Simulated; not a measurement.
# ZnBr2 (model cell, started as rutile): phonon inputs changed, part 2 of 2

Aim: a phonon run on ZnBr2 (model cell, started as rutile) at the usual settings, then tests of other inputs against it.

DFT PBEsol, scalar-relativistic, plane waves, PAW.

So far. Step 2 (Phonons on a q mesh): Symmetry leaves 2 wavevectors to solve. The lowest mode among them, the acoustic zeros apart, lies at q = (0, 0, -0.5) and is imaginary, 51.0i cm⁻¹, so the energy falls along it.

The structure was built from a prototype and need not be the compound's stable phase.

**3. Test: a typed displacement of 0.002 Å**

The change under test: a typed displacement of 0.002 Å. A short step drowns in force noise and a long one picks up anharmonic terms. Against the base run the input also has finite displacements, to which this key belongs, in place of linear response, in the unit cell and no Raman tensors.

Input file input.yaml:

```yaml
crystal:
  lattice:
    - [6.3778174714, 0.0, 0.0]
    - [0.0, 6.3778174714, 0.0]
    - [0.0, 0.0, 3.7095408363]
  atoms:
    - { symbol: Zn, position: [0.0, 0.0, 0.0] }
    - { symbol: Zn, position: [0.5, 0.5, 0.5] }
    - { symbol: Br, position: [0.3103537835, 0.3103537835, 0.0] }
    - { symbol: Br, position: [0.6896462165, 0.6896462165, 0.0] }
    - { symbol: Br, position: [0.8103537835, 0.1896462165, 0.5] }
    - { symbol: Br, position: [0.1896462165, 0.8103537835, 0.5] }
kpoints:
  mp_grid: { grid: [4, 4, 6] }
hamiltonian:
  xc: pbesol
scf:
  occupations: { method: fixed }
output:
  eigenvalues: true
phonons:
  method: fd
  dielectric: true
  rigid_motions: translations
  supercell: [1, 1, 1]
  amplitude: 0.002
```

Launch:

```bash
$ dft run input.yaml --threads 8 --pin off --max-ram 14336MiB --backend cpu --events-out ev --progress --plain --runs-dir out
```

Numbers of over 12 decimals in the logs are rounded to 6 here.

Log:

```text
[...]
Crystal: 6 atoms, lattice volume = 150.891 Å³
Basis set: ecut = 420 eV, 2969 PW (Γ), exchange–correlation on 90×90×50 points (8 copies of the dense FFT grid, shifted against one another)
Bands: 32, of which v1, the nominal top of the filled ones, is band 26 counted from 1 (25 counted from 0)
Symmetry: 16 space group operations
k-points: 24 of 96
[...]
SCF iter   1: F=—  HF=-17512.164844 eV  |F-HF|=—  |Δ(HF+E_count)|=         —  Δρ=3.34e-3  dr2=1.58e-2  ethr=1.77e-3  ⟨swp⟩=5.9  Hψ=3345  notcnv=0  defer=97
[...]
SCF iter  10: F=-17512.160901 eV  HF=-17512.160901 eV  |F-HF|=0.00e0  |Δ(HF+E_count)|=  1.82e-10  Δρ=5.68e-8  dr2=6.31e-12  ethr=1.00e-12  ⟨swp⟩=13.2  Hψ=4615  notcnv=0
SCF 1 converged in 10 iterations: F = -17512.160901 eV  dr2 = 6.31e-12
[...]
Basis set: ecut = 420 eV, 2969 PW (Γ), exchange–correlation on 96×96×60 points (8 copies of the dense FFT grid, shifted against one another)
k-points: 42 of 96 (irreducible under 2 space group operations, time reversal used)
[...]
iter 1 solved again at ethr=5.56e-7 eV; its pass at ethr=3.10e-3 eV (dr2=2.89e-4 eV) is discarded
SCF iter   1: F=—  HF=-17512.160900 eV  |F-HF|=—  |Δ(HF+E_count)|=         —  Δρ=1.59e-6  dr2=2.56e-9  ethr=5.56e-7  ⟨swp⟩=4.0  Hψ=9749  notcnv=0  defer=168
eigensolver tolerance schedule: the retry pair's looser diagonalisation over-reported the residual by 112767.77 of it (diagonalisation noise at an unbounded share of the residual, at the tolerance the schedule requests for it); recorded, not acted on — ethr = c·dr2/N_el stays at c = 1.0e-1
[...]
SCF iter   2: F=—  HF=-17512.160901 eV  |F-HF|=—  |Δ(HF+E_count)|=   6.94e-7  Δρ=1.31e-6  dr2=1.49e-9  ethr=4.93e-12  ⟨swp⟩=4.6  Hψ=4513  notcnv=0  defer=168
[...]
SCF iter   5: F=-17512.160901 eV  HF=-17512.160901 eV  |F-HF|=2.18e-11  |Δ(HF+E_count)|=  4.00e-11  Δρ=1.88e-7  dr2=3.71e-11  ethr=1.00e-12  ⟨swp⟩=11.0  Hψ=5222  notcnv=0
SCF 2 converged in 5 iterations: F = -17512.160901 eV  dr2 = 3.71e-11
[...]
Bands: 27, of which v1, the nominal top of the filled ones, is band 26 counted from 1 (25 counted from 0)
k-points: 24 of 288
[...]
Eigensolver: Dense (24 Hₖ)
SCF iter   1: F=—  HF=-17512.131328 eV  |F-HF|=—  |Δ(HF+E_count)|=         —  Δρ=2.05e-4  dr2=2.37e-5  ethr=1.00e-1
[...]
SCF iter   4: F=-17512.131346 eV  HF=-17512.131346 eV  |F-HF|=9.12e-8  |Δ(HF+E_count)|=   2.22e-6  Δρ=6.87e-6  dr2=4.62e-8  ethr=4.67e-9
SCF 1 converged in 4 iterations: F = -17512.131346 eV  dr2 = 4.62e-8
[...]
Symmetry: 1 space group operations
k-points: 52 of 96 (time reversal used)
[...]
SCF iter   1: F=—  HF=-17512.160899 eV  |F-HF|=—  |Δ(HF+E_count)|=         —  Δρ=1.68e-4  dr2=2.24e-5  ethr=1.81e-8  ⟨swp⟩=3.0  Hψ=7293  notcnv=0  defer=100
eigensolver tolerance schedule calibrated: the retry pair's looser diagonalisation under-reported the residual by θ = 0.58 (0.11/decade); ethr = c·dr2/N_el runs at the constant in force after the calibration composes with the one it found (an armed cap, an earlier calibration), c = 8.2e-2
[...]
SCF iter   2: F=—  HF=-17512.160888 eV  |F-HF|=—  |Δ(HF+E_count)|=   1.08e-5  Δρ=7.48e-5  dr2=4.22e-6  ethr=1.81e-8  ⟨swp⟩=2.0  Hψ=2241  notcnv=0  defer=94
[...]
SCF iter   9: F=-17512.160894 eV  HF=-17512.160894 eV  |F-HF|=0.00e0  |Δ(HF+E_count)|=  7.28e-12  Δρ=5.06e-8  dr2=2.29e-12  ethr=1.00e-12  ⟨swp⟩=6.5  Hψ=8546  notcnv=0
SCF 2 converged in 9 iterations: F = -17512.160894 eV  dr2 = 2.29e-12
[...]
SCF iter   8: F=-17512.160895 eV  HF=-17512.160895 eV  |F-HF|=3.64e-12  |Δ(HF+E_count)|=  3.64e-12  Δρ=2.73e-8  dr2=6.98e-13  ethr=1.00e-12  ⟨swp⟩=6.0  Hψ=8466  notcnv=0
SCF 3 converged in 8 iterations: F = -17512.160895 eV  dr2 = 6.98e-13
[...]
SCF iter   5: F=-17512.160894 eV  HF=-17512.160894 eV  |F-HF|=3.64e-12  |Δ(HF+E_count)|=  3.64e-12  Δρ=2.51e-8  dr2=6.94e-13  ethr=1.00e-12  ⟨swp⟩=5.7  Hψ=8590  notcnv=0
SCF 4 converged in 5 iterations: F = -17512.160894 eV  dr2 = 6.94e-13
SCF converged after 10 iterations
Free energy (F): -17512.160901 eV
[...]
Internal energy: -17512.160901 eV  (E = F + TS)
E sigma→0 (E₀):  -17512.160901 eV
Fermi energy:    3.815383 eV
[...]
--- Forces (eV/Å), atoms counted from 1 ---
  atom   1  Zn     0.00000000    -0.00000000     0.00000000
  atom   2  Zn     0.00000000     0.00000000     0.00000000
  atom   3  Br    -0.00017199    -0.00017199     0.00000000
  atom   4  Br     0.00017199     0.00017199     0.00000000
  atom   5  Br    -0.00017199     0.00017199     0.00000000
  atom   6  Br     0.00017199    -0.00017199     0.00000000
  max |Σ_I F_I| component: 5.20e-18 eV/Å
--- Band table (eV; the first three rows and the last of 24) ---
  k-point 0: bands = [... 22 lower, 3.4186, 3.4927, 3.4927, 3.8154, 5.6036, 8.3716, 9.3160, 9.3160, ... 2 higher]
  k-point 1: bands = [... 22 lower, 2.5143, 3.5096, 3.5096, 3.6692, 6.4726, 9.0988, 9.8419, 10.2961, ... 2 higher]
  k-point 2: bands = [... 22 lower, 1.8886, 3.2193, 3.2475, 3.2475, 6.8214, 8.5145, 10.6060, 10.9490, ... 2 higher]
  k-point 23: bands = [... 22 lower, 2.9616, 2.9616, 3.0016, 3.0016, 6.6885, 6.6885, 10.1404, 10.1404, ... 2 higher]
--- Phonons: 3 displaced members + reference (amplitude 0.002 Å, Σ member SCF iterations 22) ---
  symmetry images taken by strict's conditions (phonons.symmetry_images: auto; settled by no image being taken that strict refuses)
  ASR residual: 1.002e-4 → 0.000e0 eV/Å²; symmetrization residual: 3.399e-5 eV/Å²
  largest component of a force at the reference: 1.7e-4 eV/Å
  ASR residual per site (eV/Å²): 1.00e-4 1.00e-4 2.81e-5 2.81e-5 2.81e-5 2.81e-5
[...]
Unit cell's response to a homogeneous field: 3 representative field directions (Σ response iterations 15)
  ε∞ (high-frequency dielectric tensor):
        4.935816     0.000000     0.000000
        0.000000     4.935816     0.000000
        0.000000     0.000000     5.171513
[...]
Born effective charges Z* (e; rows j = field, columns β = displacement):
    site 0:
         2.60538    0.42077    0.00000
         0.42077    2.60538    0.00000
         0.00000    0.00000    2.89495
    site 1:
         2.60538   -0.42077    0.00000
        -0.42077    2.60538    0.00000
         0.00000    0.00000    2.89495
    site 2:
        -1.30269   -0.69788    0.00000
        -0.69788   -1.30269    0.00000
         0.00000    0.00000   -1.44748
    site 3:
        -1.30269   -0.69788    0.00000
        -0.69788   -1.30269    0.00000
         0.00000    0.00000   -1.44748
    site 4:
        -1.30269    0.69788    0.00000
         0.69788   -1.30269    0.00000
         0.00000    0.00000   -1.44748
    site 5:
        -1.30269    0.69788    0.00000
         0.69788   -1.30269    0.00000
         0.00000    0.00000   -1.44748
  Z* charge neutrality: 1.772e-2 e pre-enforcement
  solved inside a basis spanned on the 4×4×6 k-mesh, on 6×6×8 k-points, its susceptibility summed on 8×8×12: ε∞ is read to err by 2.8e-2, Z* by 3.5e-2 e; Z* is corrected for what the basis lacks
  optical modes at Γ without the LO–TO term, one row a degenerate level:
      ω (cm⁻¹)  modes    IR ((D/Å)²/amu)
        -46.08      2            10.7191
         -3.45      1             0.0000
         59.96      1             0.0000
         76.81      1             0.0000
         85.60      2             0.2515
         87.97      2             0.0000
        150.18      1             0.0000
        164.05      1             8.3345
        170.11      1             0.0000
        187.30      1             0.0000
        194.95      2             3.9052
  optical modes at Γ + LO–TO along q̂ = [1.0000, 0.0000, 0.0000]:
      ω (cm⁻¹)  modes    IR ((D/Å)²/amu)
        -46.08      1             5.3596
         -3.45      1             0.0000
         59.96      1             0.0000
         76.81      1             0.0000
         81.78      1             0.3220
         85.60      1             0.1258
         87.97      2             0.0000
        107.32      1             3.1470
[...]
optical modes at Γ + LO–TO along q̂ = [0.0000, 1.0000, 0.0000]:
      ω (cm⁻¹)  modes    IR ((D/Å)²/amu)
[...]
215.19      1             3.9690
  optical modes at Γ + LO–TO along q̂ = [0.0000, 0.0000, 1.0000]:
      ω (cm⁻¹)  modes    IR ((D/Å)²/amu)
        -46.08      2            10.7191
         -3.45      1             0.0000
         59.96      1             0.0000
         76.81      1             0.0000
         85.60      2             0.2515
         87.97      2             0.0000
        150.18      1             0.0000
        170.11      1             0.0000
        187.30      1             0.0000
        194.95      2             3.9052
        222.91      1             8.3345
[...]
```

It took 28 s on 8 threads of Intel Xeon 6975P-C (Granite Rapids), shared host; peak memory 1.3 GiB; 2.8 min of CPU time.

Numbers from this step:

```
sum-rule residual before enforcement           : 1.00e-4 eV/Å²
miss of the charge sum rule                    : 0.01772 e
estimated error of the dielectric tensor       : 0.02756
estimated error of the Born charges            : 0.03466 e
mean high-frequency dielectric constant        : 5.014
largest Born charge (third of the trace)       : 2.702 e
top of the zone-centre spectrum with the field : 222.9 cm⁻¹
```

Without the LO-TO term. Patterns of degenerate modes are one choice out of their space. The modes at Γ (shares of kinetic energy by element, %) (negative means imaginary):

| mode | frequency (cm⁻¹) | symmetry | Zn % | Br % |
| --- | --- | --- | --- | --- |
| 1 | -46.1 | Eu | 79 | 21 |
| 2 | -46.1 | Eu | 79 | 21 |
| 3 | -3.5 | B1g | 0 | 100 |
| 4 | 0.0 | acoustic | 29 | 71 |
| 5 | 0.0 | acoustic | 29 | 71 |
| 6 | 0.0 | acoustic | 29 | 71 |
| 7 | 60.0 | B1u | 48 | 52 |
| 8 | 76.8 | A2g | 0 | 100 |
| 9 | 85.6 | Eu | 21 | 79 |
| 10 | 85.6 | Eu | 21 | 79 |
| 11 | 88.0 | Eg | 0 | 100 |
| 12 | 88.0 | Eg | 0 | 100 |
| 13 | 150.2 | A1g | 0 | 100 |
| 14 | 164.1 | A2u | 71 | 29 |
| 15 | 170.1 | B1u | 52 | 48 |
| 16 | 187.3 | B2g | 0 | 100 |
| 17 | 194.9 | Eu | 72 | 28 |
| 18 | 194.9 | Eu | 72 | 28 |

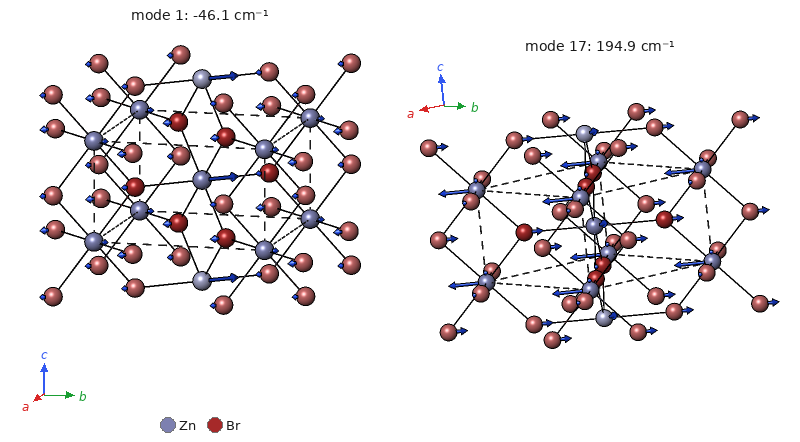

Displacement patterns of modes 1 and 17 at Γ; arrows are exaggerated. Some periodic images of atoms are drawn too.

With finite displacements and a typed displacement of 0.002 Å in place of linear response, the modes at Γ move by less than 0.1 cm⁻¹.

**4. Test: a path without a q mesh**

The change under test: a path without a q mesh. Against the base run the input also has no Raman tensors and a cap on SCF iterations.

Changes to input.yaml since step 3:

```diff
@@ -18,2 +18,3 @@
   occupations: { method: fixed }
+  max_iter: 50
 output:
@@ -21,6 +22,5 @@
 phonons:
-  method: fd
+  method: dfpt
   dielectric: true
   rigid_motions: translations
-  supercell: [1, 1, 1]
-  amplitude: 0.002
+  qpath: { path: [[0, 0, 0], [0.5, 0, 0]], npoints: 10 }
```

Log:

```text
Error: invalid value for `phonons.qpath`: set with method: dfpt but no qmesh — the dispersion is interpolated from the force constants that qmesh's solves give; without qmesh the run has at most the zone centre's force constants, and it interpolates nothing from them; set qmesh ([4, 4, 4], say), the mesh of wave vectors that is solved, alongside qpath
```

The job ended after 0.02 s (8 threads; peak memory 0.13 GiB).

The program refused the input before any cycle.

The program's message: “Error: invalid value for `phonons.qpath`: set with method: dfpt but no qmesh — the dispersion is interpolated from the force constants that qmesh's solves give; without qmesh the run has at most the z …”

The fault put into the input: a path without a q mesh.

**5. Summary of results**

```json
{"highest optical mode at the zone centre (no LO-TO term), base": "195 cm⁻¹", "lowest optical zone-centre mode, base": "-46.1 cm⁻¹", "highest optical mode at the zone centre (no LO-TO term), a typed displacement of 0.002 Å": "195 cm⁻¹", "lowest optical zone-centre mode, a typed displacement of 0.002 Å": "-46.1 cm⁻¹"}
```

With finite displacements and a typed displacement of 0.002 Å in place of linear response, the modes at Γ move by less than 0.1 cm⁻¹. With a path without a q mesh the run was refused at the start: a path without a q mesh. The base run itself has imaginary modes: it ran to its end, but the structure is not a minimum. With the field response the log warns that the k mesh is coarse for the force constants too, so the frequencies may not be converged. The q mesh is too sparse to interpolate, so only the solved wavevectors are given. The program warns that the interpolation holds no quadrupole term, so branches close to Γ can be off in this crystal. The starting cell was built on a prototype and not taken from a measurement, so the phase need not exist. These are harmonic frequencies at zero temperature: anharmonic shifts, linewidths and thermal expansion are left out.

[Logs are printed without paths, hosts, clocks, repeated set-up lines and the standing remarks that a program may print on its own settings, such as how far it seeks lower states.]

[Hosts, paths, dates, database ids (printed as entryN), source tags and the programs' standing remarks are cut or masked in the printed files.]
